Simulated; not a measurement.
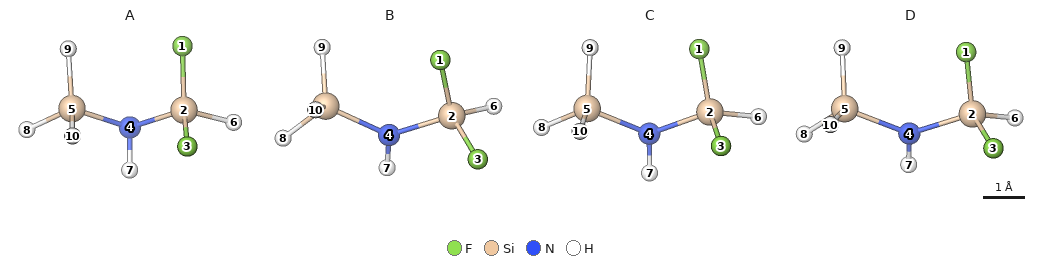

4 geometries from one relaxation of Si2NH5F2 (coarse preliminary run), in shuffled order. A ball-and-stick model, seen at a tilt.

The start comes from a force field.

Method: RKS PBE-D4/def2-SVP. Set-up: force threshold 0.03 eV/Å; at most 200 steps.

Q: Order the frames from highest to lowest energy.

A: A, C, D, B. They are steps 0, 2, 5, 12, at +0.800 eV, +0.121 eV, +0.017 eV relative to the last. After 12 geometry steps the energy has fallen by 0.800 eV. Largest force component: 4.4 eV/Å at the start, 0.0058 eV/Å at the end. The forces were under the threshold at step 9 (counted from 0), but the run went on from there. F3 moves most after the best rigid fit: 0.83 Å. By element the largest moves are F 0.83 Å, H 0.78 Å, N 0.42 Å, Si 0.24 Å. Some distances before and after: Si2–Si5 2.755 → 3.110 Å, Si2–F3 1.542 → 1.629 Å, N4–Si5 1.721 → 1.772 Å, Si5–H8 1.454 → 1.503 Å. Bond angles that change, for instance: Si2–N4–Si5 108.5° → 126.2°, Si2–N4–H7 107.0° → 118.0°, Si5–N4–H7 107.1° → 115.7°.

The run behind this (10 atoms in its input) took 14 s on 4 threads of Arm Neoverse V2. Command: `dft run in.yaml --threads 4 --pin off --events-out ev --progress --plain --max-ram 10444MiB`. The host was shared with other jobs. The program was a development build.
